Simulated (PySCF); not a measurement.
Excited-state calculation, with input and output: C4H10F4O2Zr

- system: C4H10F4O2Zr (ZrF4(dme)), SMILES C[O]1CC[O](C)->[Zr]<-1([F])([F])([F])[F]
- method: TDDFT CAM-B3LYP/def2-SVPD, vertical, gas phase, core orbitals frozen in the response (PySCF 2.14.0)

The geometry comes from this level: PBE0-D3(BJ)/def2-SVP.

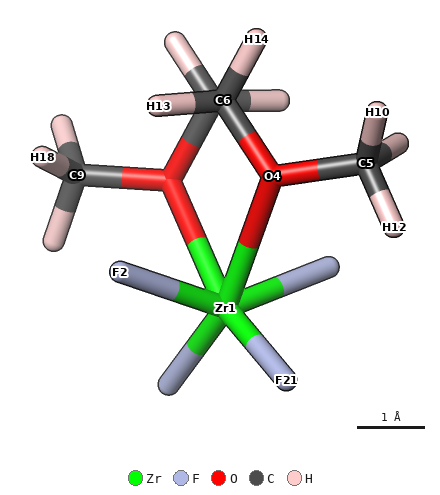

*The input geometry (stick view, seen at a tilt; atoms are numbered from 1 in the order of the input). Sticks mark near contacts.*

Bond lengths as drawn: C–C 1.52 Å, C–H 1.10 Å, C–O 1.42 Å, F–Zr 1.92 to 1.95 Å and O–Zr 2.38 to 2.39 Å.

## The input
```
{"job": {"kind": "uv", "xc": "CAM-B3LYP", "basis": "def2-SVPD", "ip": false, "nstates": 10}, "charge": 0, "multiplicity": 1}
Zr    -1.348957    -1.347760    -0.024473
F     -0.974404    -0.938911     1.844192
F     -0.912640    -0.945246    -1.880414
O      1.002016    -0.962239     0.006118
C      1.772544    -1.492345    -1.061914
C      1.311003     0.370564     0.388608
C      0.381248     1.329855    -0.325988
O     -0.966046     1.013736    -0.006398
C     -1.539408     1.759114     1.055529
H      2.836678    -1.500690    -0.778175
H      1.620868    -0.921546    -1.990195
H      1.429910    -2.522148    -1.219215
H      1.166483     0.422106     1.477372
H      2.365363     0.594325     0.159479
H      0.600437     2.374423    -0.051794
H      0.475884     1.224898    -1.416582
H     -1.544021     2.829429     0.795077
H     -1.003133     1.591779     2.001908
H     -2.572729     1.408348     1.167293
F     -3.238692    -1.032145    -0.014045
F     -1.049144    -3.239557    -0.055972
```

The first line tells a small driver script what to run in PySCF; the rest is the geometry in Å.

Machine: 2 CPU threads, shared host.

Command:
```bash
OMP_NUM_THREADS=2 python <driver script> task.json out
```

## What the program printed
```
coarse grid: 85208 points
cycle   1  E = -754.5609447877  dE = -5.436e+00  |g| = 1.271e+00  |ddm| = 8.795e+00
cycle   2  E = -754.5643987583  dE = -3.454e-03  |g| = 1.461e+00  |ddm| = 3.924e+00
cycle   3  E = -754.9098269578  dE = -3.454e-01  |g| = 2.107e-01  |ddm| = 1.498e+00
cycle   4  E = -754.9186697449  dE = -8.843e-03  |g| = 5.773e-02  |ddm| = 4.371e-01
cycle   5  E = -754.9193413163  dE = -6.716e-04  |g| = 2.550e-02  |ddm| = 1.067e-01
cycle   6  E = -754.9194541256  dE = -1.128e-04  |g| = 5.932e-03  |ddm| = 3.053e-02
cycle   7  E = -754.9194630680  dE = -8.942e-06  |g| = 1.258e-03  |ddm| = 1.098e-02
final grid: 181792 points
cycle   8  E = -754.9191315875  dE = -6.544e-07  |g| = 1.383e-03  |ddm| = 1.370e-02
cycle   9  E = -754.9191313379  dE =  2.495e-07  |g| = 1.920e-03  |ddm| = 3.284e-03
cycle  10  E = -754.9191319462  dE = -6.083e-07  |g| = 1.708e-04  |ddm| = 1.574e-03
cycle  11  E = -754.9191319529  dE = -6.668e-09  |g| = 3.066e-05  |ddm| = 3.570e-04
cycle  12  E = -754.9191319535  dE = -6.260e-10  |g| = 1.371e-05  |ddm| = 1.089e-04
```

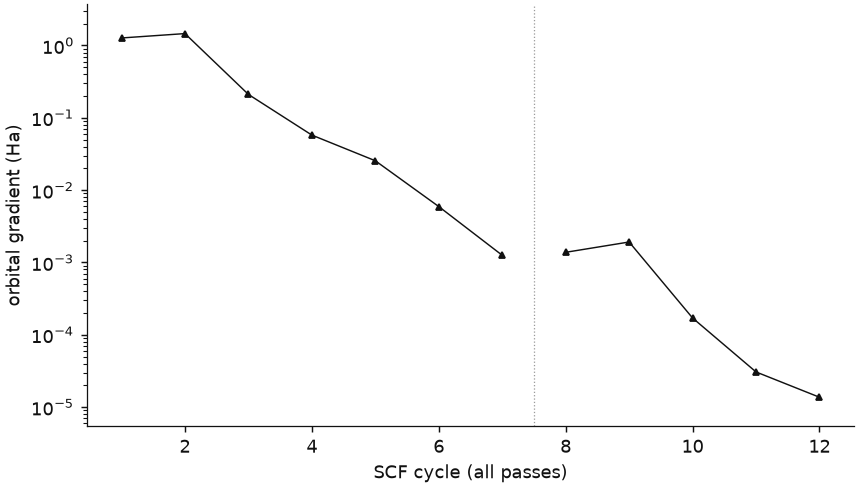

*Convergence of the self-consistent field: orbital gradient against the SCF cycle. The dotted line marks the change from a coarse to the final integration grid.*

The first 7 cycles use a coarse grid, the final grid takes over at cycle 8, and the field converges after 12 cycles in all.

```
converged SCF energy = -754.9191319535

Static polarisability (au): isotropic 91.987, principal 81.225 93.873 100.863

Singlet excitations
state   eV       nm        f      main configurations
  1   7.8610    157.7   0.01719   H->L+1 0.93
  2   8.0780    153.5   0.01741   H->L 0.86
  3   8.3412    148.6   0.00644   H->L+4 0.94
  4   8.4713    146.4   0.01476   H->L+6 0.38, H->L+2 0.32, H-1->L 0.10
  5   8.5259    145.4   0.00390   H-1->L+1 0.58, H-1->L 0.13, H->L+2 0.08
  6   8.5630    144.8   0.02581   H->L+6 0.46, H-1->L+1 0.21, H-1->L 0.13
  7   8.6398    143.5   0.00154   H->L+8 0.40, H->L+3 0.34
  8   8.8411    140.2   0.00023   H-4->L+1 0.50, H-3->L+1 0.40
  9   8.8829    139.6   0.00225   H->L+5 0.64, H->L+2 0.09
 10   8.9552    138.4   0.00136   H-5->L+1 0.28, H-1->L+4 0.22, H-7->L+1 0.14

Triplet excitations (Tamm-Dancoff, eV): 7.7161 7.9150 8.2146 8.2779
```

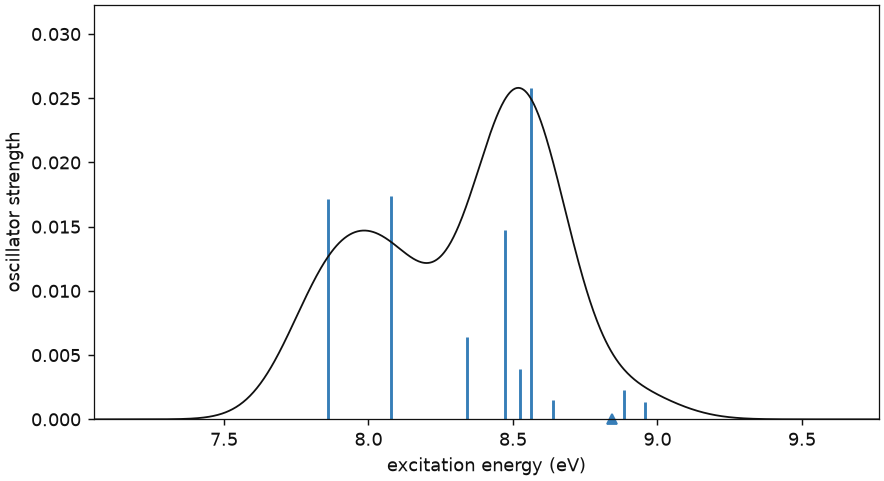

*Computed excitations as sticks (degenerate states added up, dark ones marked on the axis), with a Gaussian envelope of 0.35 eV full width at half maximum, scaled to the tallest.*

Of the 10 states the lowest lies at 7.86 eV (f = 0.017); the strongest line is at 8.56 eV, or 145 nm (f = 0.026).

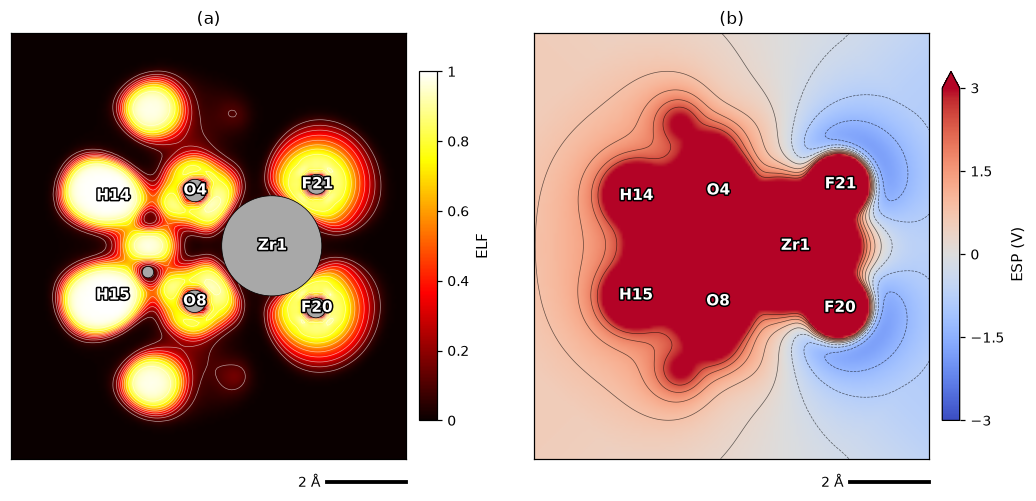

*(a) ELF; (b) electrostatic potential on the plane of atoms F20, Zr1 and F21. Grey discs, where drawn, cover atomic cores.*

The section cuts through Zr, O, H and F sites. Zr–F (1.92 Å): the ELF is about 0.20 at the midpoint.

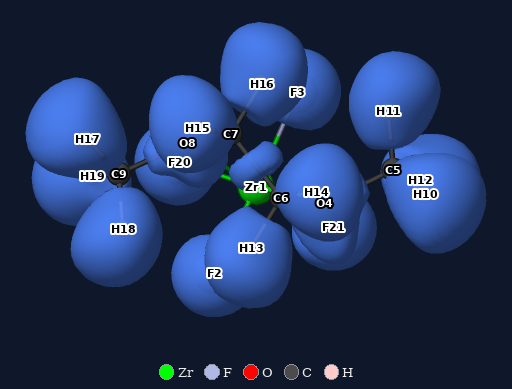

*Isosurface of the ELF at 0.75 (blue), seen from the side. Only the valence region is drawn (cores and ρ < 0.01 e/Å³ removed).*

Along the contacts the grid gives the following. C–O (1.42 Å): the ELF peaks at about 0.90 between the atoms (a polar covalent bond). C–C (1.52 Å): the ELF peaks at about 0.95 between the atoms (a shared electron pair).

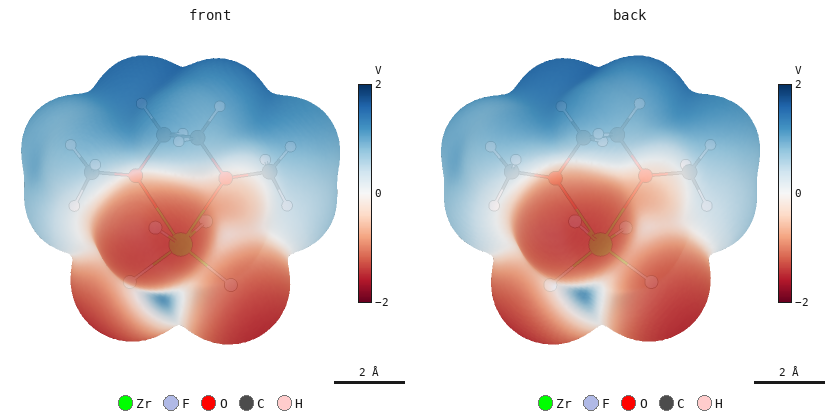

*The electrostatic potential painted on the density surface at 0.001 e/bohr³, seen face on and from behind; the colour scale runs from red (negative) to blue (positive).*

## Results in brief

| quantity | value |
| --- | --- |
| outcome | converged |
| total energy | −754.919132 hartree |
| HOMO | −10.23 eV |
| LUMO | 0.70 eV |
| dipole moment | 7.67 D |
| mean polarisability | 91.99 a.u. |
| lowest singlet excitation | 7.86 eV |
| wall time | 1.9 min (CPU time 4.2 min) |
| peak memory | 2.6 GiB |

## Notes

Spin–orbit coupling is left out, which matters for the heavy atoms.

Hardware: 2 threads of AMD EPYC 7B13. The machine was shared with other jobs.
